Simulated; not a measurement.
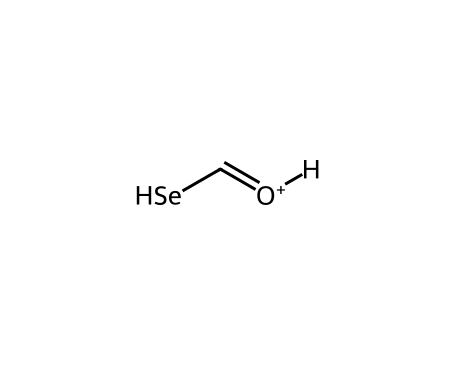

(Drawn from a calculation with the program.)

2D structure. State: charge +1, singlet.

### Give its SMILES.

[H]/[O+]=C/[SeH]

### Give the formula, hydrogens included.

CH3OSe, charge +1.

### An optimisation with PBE0-D4/def2-TZVP gave a structure of which point group?

Cs.

Timing: the PBE0-D4/def2-TZVP relaxation behind this (6 atoms in its input) took 23 s (wall time) on 2 threads of Arm Neoverse V1. The host was shared, so the time is rough. The program was a development build.
